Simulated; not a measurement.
# GaP$_{4}$: single-point calculation

- system: GaP$_{4}$ (F-43m, 5 atoms in the cell)
- method: DFT, PBE, plane waves, PAW, no spin polarisation

The structure was made by a generator, so it may or may not be a known phase.

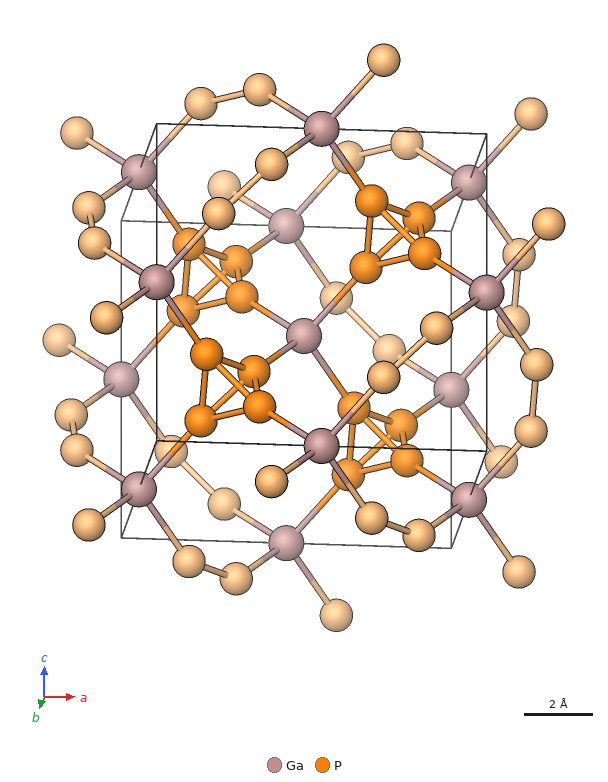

Figure 1. The input geometry (ball-and-stick view of the cell 4 times as large as that of the calculation, set on its symmetry axes, seen at an oblique angle; neighbours outside the cell are drawn fainter). An atom can appear more than once, as a periodic image.

**Key numbers**

```tsv
quantity	value
outcome	converged
space group (tolerance 0.01 Å)	F-43m (216)
electrons treated	33
free energy	−6803.4004 eV
Fermi energy	1.392 eV
gap on the k-point mesh	none (metallic)
pressure	0.01 GPa
largest force (length of the vector)	0.048 eV/Å
hardware	1 thread of AMD EPYC (Zen 5), 16 GiB of memory available, shared host
wall time	2 s
peak memory	0.43 GiB
```

**Notes**

Settings chosen away from the usual ones: basis.ecutwfc set to 400 eV (from 420); scf.eigensolver.kind set to davidson; basis.precision set to f64; kpoints.mp_grid.grid set to [4, 4, 4] (from [8, 8, 8]). These settings are looser than, or depart from, a standard set-up, so the numbers are not reference values for this system. Warnings of the run: the cutoff is below the recommended one.

**Input file**
```yaml
crystal:
  lattice:
    - [0.0, 4.9512643819, 4.9512643819]
    - [4.9512643819, 0.0, 4.9512643819]
    - [4.9512643819, 4.9512643819, 0.0]
  atoms:
    - { symbol: Ga, position: [0.5, 0.5, 0.5] }
    - { symbol: P, position: [0.6698406307, 0.990478108, 0.6698406307] }
    - { symbol: P, position: [0.6698406307, 0.6698406307, 0.6698406307] }
    - { symbol: P, position: [0.990478108, 0.6698406307, 0.6698406307] }
    - { symbol: P, position: [0.6698406307, 0.6698406307, 0.990478108] }
basis:
  ecutwfc: "400 eV"
  precision: f64
kpoints:
  mp_grid: { grid: [4, 4, 4] }
hamiltonian:
  xc: pbe
scf:
  occupations: { method: gaussian, width: 0.1 }
  eigensolver: { kind: davidson }
output:
  forces: true
  eigenvalues: true
  stress: true
```

Launch command:
```bash
dft run input.yaml --threads 1 --pin off --max-ram 2560MiB --backend cpu --events-out ev --progress --plain --runs-dir out
```

**Output**
```
Warning: basis.ecutwfc = 400 eV is below the records' recommended 420 eV, and the density's cutoff is lower with it unless basis.ecutrho_ratio is high enough to keep the records' density cutoff: compare with a run at a higher cutoff
Engine: dft, x86_64-unknown-linux-gnu
Pseudopotentials: kind: paw
Pseudopotential: Ga, paw, valence charge 13, recommended cutoff 420 eV (normal), Ga.paw
Pseudopotential: P, paw, valence charge 5, recommended cutoff 420 eV (normal), P.paw
Functional definition: PBE
  parameter kappa = 0.804
  parameter beta = 0.06672455060314922
  exchange = pbe_x(kappa = kappa, mu = beta*pi^2/3)
  correlation = pbe_c(beta = beta)
Crystal: 5 atoms, lattice volume = 242.761 Å³
Basis set: ecut = 400 eV, 4477 PW (Γ), exchange–correlation on 96×96×96 points (8 copies of the dense FFT grid, shifted against one another)
Bands: 22, of which v1, the nominal top of the filled ones, is band 17 counted from 1 (16 counted from 0)
Symmetry: 24 space group operations
Space group: F-43m (ITA 216), of the structure as read, at distance tolerance 6.2e-5 Å
k-points: 8 of 64 (time reversal used)
Non-local potential: Ga, projectors of the file, l = 0: 2, l = 1: 2, l = 2: 3, l = 3: 1
Non-local potential: P, projectors of the file, l = 0: 2, l = 1: 2, l = 2: 2
PAW form: soft (Blöchl's): semilocal exchange-correlation on the pseudo side does not see the compensation charge
PAW one-centre angular grid: Ga, 590 points (default); XC on 64 Gauss nodes
PAW one-centre angular grid: P, 110 points (default); XC on 64 Gauss nodes
Initial density: superposition of atomic densities (neutral atoms: chi_scale 0, normalization atom), corrected by the library's trained network
Initial wavefunctions: pseudopotential atomic-orbital guess
Functional: x = pbe(κ = 0.804, μ = 0.2195149727645171), c = pbe(β = 0.06672455060314922)
SCF iter   1: F=—  HF=-6803.436298 eV  |F-HF|=—  |Δ(HF+E_count)|=         —  Δρ=5.46e-3  dr2=2.04e-1  ethr=1.77e-3  ⟨swp⟩=7.0  Hψ=789  notcnv=0
preconditioner: auto → LDOS  [insulator: Δε(μ)=0.119 eV  Ē_g=10.493 eV  σ=0.100 eV  W_gap=0.57  n_scr=26 (ndim 8)  ℏωp=13.7 eV  f_vac=0.339  D(μ)=6.75/eV (n_scr^D=58)  ε∞_Penn≈2.7  β→1.0]
SCF iter   2: F=—  HF=-6803.406862 eV  |F-HF|=—  |Δ(HF+E_count)|=   2.94e-2  Δρ=2.95e-3  dr2=3.27e-2  ethr=6.18e-4  ⟨swp⟩=4.0  Hψ=481  notcnv=0  defer=3
SCF iter   3: F=—  HF=-6803.404014 eV  |F-HF|=—  |Δ(HF+E_count)|=   2.85e-3  Δρ=1.27e-3  dr2=1.86e-2  ethr=9.92e-5  ⟨swp⟩=3.0  Hψ=421  notcnv=0
automatic band count: iteration 3 solves 21 bands in place of 22: the levels show a gap, and the empty bands left out lie too high to hold charge; the band table lists the bands solved (type scf.n_extra_bands for more)
SCF iter   4: F=—  HF=-6803.401819 eV  |F-HF|=—  |Δ(HF+E_count)|=   2.20e-3  Δρ=8.91e-4  dr2=8.10e-3  ethr=5.62e-5  ⟨swp⟩=2.4  Hψ=307  notcnv=0
SCF iter   5: F=—  HF=-6803.400862 eV  |F-HF|=—  |Δ(HF+E_count)|=   9.57e-4  Δρ=4.59e-4  dr2=1.15e-3  ethr=2.45e-5  ⟨swp⟩=3.5  Hψ=411  notcnv=0
SCF iter   6: F=—  HF=-6803.400399 eV  |F-HF|=—  |Δ(HF+E_count)|=   4.63e-4  Δρ=1.91e-4  dr2=1.94e-4  ethr=3.50e-6  ⟨swp⟩=4.0  Hψ=452  notcnv=0
SCF iter   7: F=—  HF=-6803.400454 eV  |F-HF|=—  |Δ(HF+E_count)|=   5.45e-5  Δρ=9.68e-5  dr2=8.31e-5  ethr=5.86e-7  ⟨swp⟩=3.0  Hψ=363  notcnv=0
SCF iter   8: F=—  HF=-6803.400435 eV  |F-HF|=—  |Δ(HF+E_count)|=   1.87e-5  Δρ=4.88e-5  dr2=1.50e-5  ethr=2.52e-7  ⟨swp⟩=3.5  Hψ=345  notcnv=0
SCF iter   9: F=—  HF=-6803.400433 eV  |F-HF|=—  |Δ(HF+E_count)|=   1.84e-6  Δρ=2.95e-5  dr2=1.93e-6  ethr=4.56e-8  ⟨swp⟩=4.1  Hψ=433  notcnv=0
iter 10 solved again at ethr=8.47e-11 eV; its pass at ethr=5.86e-9 eV (dr2=2.80e-8 eV) is discarded
SCF iter  10: F=-6803.400433 eV  HF=-6803.400433 eV  |F-HF|=1.53e-8  |Δ(HF+E_count)|=   4.27e-7  Δρ=3.09e-6  dr2=2.63e-8  ethr=8.47e-11  ⟨swp⟩=3.5  Hψ=773  notcnv=0
SCF 1 converged in 10 iterations: F = -6803.400433 eV  dr2 = 2.63e-8
  Residual-converged pass: ⟨swp⟩=3.8  Hψ=384  notcnv=0  max |occ|·‖R‖ = 6.2e-6 eV (tolerance 6.7e-6 eV)  dr2=2.52e-8  dr2_onsite=4.23e-9  max |Δocc| = 1.7e-8
  greatest PAW one-centre occupation: 0.995 electrons in one spin orbital (limit 2), on the Ga atom at site 0 (counted from 0), in its partial waves of l = 2
```

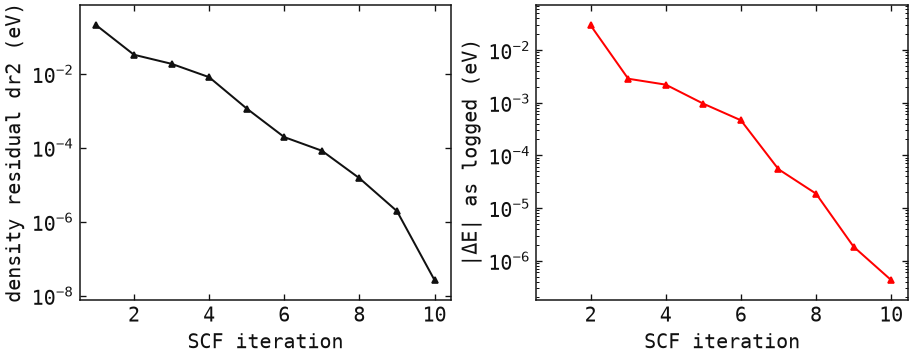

Figure 2. Convergence of the self-consistent field: density residual dr2 and size of the energy change against the SCF iteration. The residual falls at every step.

```
SCF converged after 10 iterations
Free energy (F): -6803.400433 eV
Harris-Foulkes:  -6803.400433 eV  (|F-HF|=1.53e-8)
Internal energy: -6803.367865 eV  (E = F + TS)
E sigma→0 (E₀):  -6803.384149 eV
Entropy (-TS):   -0.032568 eV (-6.514 meV/atom)
Fermi energy:    1.392037 eV
--- Per-component energies (eV) ---
  E_band       = -266.052835
  E_kinetic    = 387.757001
  E_local      = -3849.826956  (includes V_loc(G=0)·N_el)
  E_nonlocal   = 555.679616
  E_hartree    = 1681.612296
  E_xc         = -310.332444
  E_vxc        = -293.778036  (∫ρ·V_xc dr)
  E_paw        = -4258.950861  (= ΣΔE_a)
  E_vpaw       = -429.108063  (= ΣTr[D̂ρ^β])
  E_aug_tail   = 0.000063  (compensation charges beyond the density's cutoff)
  E_ewald      = -1009.306581
  E_smearing   = -0.032568  (= −TS)
  E_closure    = -0.000000  (closes the sum)
  Σ components = -6803.400433   (vs F -6803.400433, Δ=0.00e0)
--- Forces (eV/Å), atoms counted from 1 ---
  atom   1  Ga     0.00000000    -0.00000000    -0.00000000
  atom   2  P     -0.02790499     0.02790499    -0.02790499
  atom   3  P      0.02790499     0.02790499     0.02790499
  atom   4  P      0.02790499    -0.02790499    -0.02790499
  atom   5  P     -0.02790499    -0.02790499     0.02790499
  max |Σ_I F_I| component: 3.71e-16 eV/Å
--- Stress (GPa, compression-positive) ---
        0.007582       0.000000       0.000000
       -0.000000       0.007582      -0.000000
       -0.000000      -0.000000       0.007582
  P = ⅓ Tr σ = 0.0076 GPa (0.076 kbar)
--- Band table (eV; the first three rows and the last of 8) ---
  k-point 0: bands = ["-15.0292", "-14.2820", "-14.2820", "-14.2820", "-14.2702", "-14.2702", "-8.7518", "-8.7518", "-8.7518", "-6.2130", "-3.2538", "-3.2538", "-3.2538", "-1.9119", "-1.9119", "-1.6070", "3.0731", "3.0731", "3.0731", "3.1155", "3.1155"]
  k-point 1: bands = ["-15.0269", "-14.2819", "-14.2819", "-14.2788", "-14.2702", "-14.2702", "-8.8755", "-8.7592", "-8.7592", "-5.8848", "-3.5114", "-3.1775", "-3.1775", "-1.9039", "-1.9039", "-1.5186", "2.1409", "2.1770", "2.1770", "3.0800", "3.2036"]
  k-point 2: bands = ["-15.0246", "-14.2819", "-14.2819", "-14.2756", "-14.2702", "-14.2702", "-8.9835", "-8.7667", "-8.7667", "-5.5074", "-3.8059", "-3.0995", "-3.0995", "-1.8880", "-1.8880", "-1.4901", "1.6804", "1.6804", "1.7174", "3.0869", "3.2299"]
  k-point 7: bands = ["-15.0230", "-14.2818", "-14.2817", "-14.2736", "-14.2702", "-14.2702", "-9.0265", "-8.7875", "-8.7843", "-5.0085", "-4.3957", "-2.9828", "-2.9358", "-1.9719", "-1.8488", "-1.3711", "1.1029", "1.6399", "1.9218", "2.4816", "2.5915"]
```
